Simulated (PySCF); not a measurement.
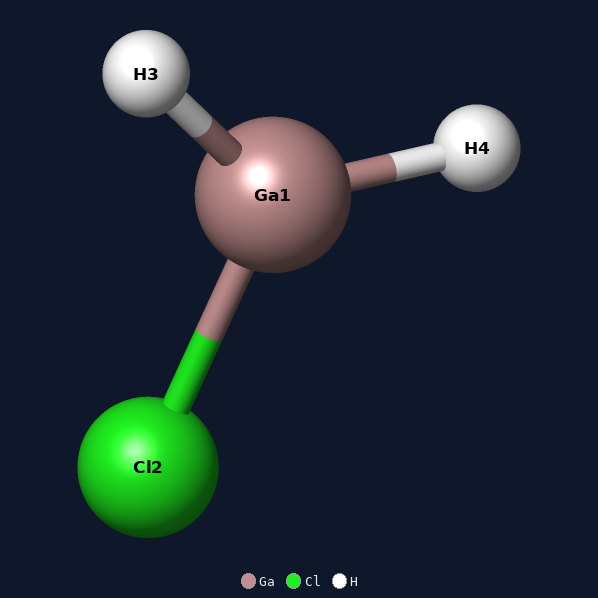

The atoms are numbered. The geometry was computed by an optimisation with PBE0-D4/def2-TZVP. No frequency run is at hand to confirm it as a minimum.

What is the geometry at Ga1?

Ga1 has 3 neighbours (Cl2 at 2.15, H3 at 1.56, H4 at 1.56 Å); the arrangement is trigonal planar.

Timing: the PBE0-D4/def2-TZVP run behind this (4 atoms in its input) took 34 s of wall time on 4 threads of Arm Neoverse V1. The host was shared with other jobs.
